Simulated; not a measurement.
# Cs on Os(0001): the work function

The potential energy of an electron, averaged over planes parallel to the surface, for a clean slab of Os(0001) and one with Cs on its upper face (PBE). Zero is each slab's Fermi level.

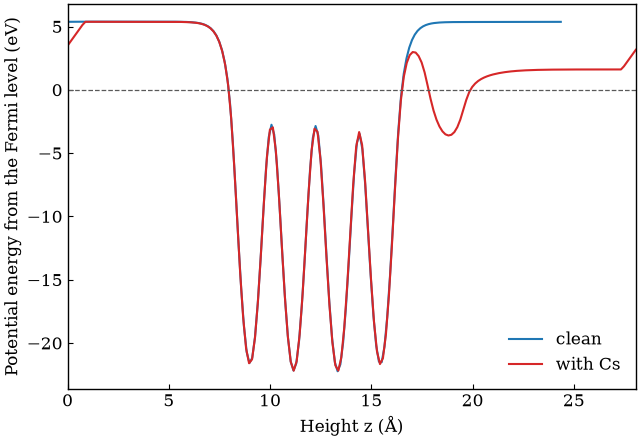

There is one Cs atom to 26.0 Å² of surface. Cs lowers the work function of the covered face from 5.36 to 1.61 eV; the bare lower face of the same slab stays at 5.37 eV. A drop means that the layer carries a dipole with its positive end outwards, of 0.54 e Å for each adsorbate. The slopes at the cell's edges are the counter-step of the dipole correction.

Unless a measurement is named, the values are calculated.

Wall times of the underlying runs (PBE, cutoff 420 eV), all on 4 threads of Arm Neoverse V1, shared host:

| run | formula | atoms | k-mesh | wall time |
| --- | --- | --- | --- | --- |
| relaxation of atoms | Os | 4 | 13×13×1 | 15 s |
| relaxation of atoms and DOS | CsOs16 | 17 | 7×7×1 | 4.5 min |
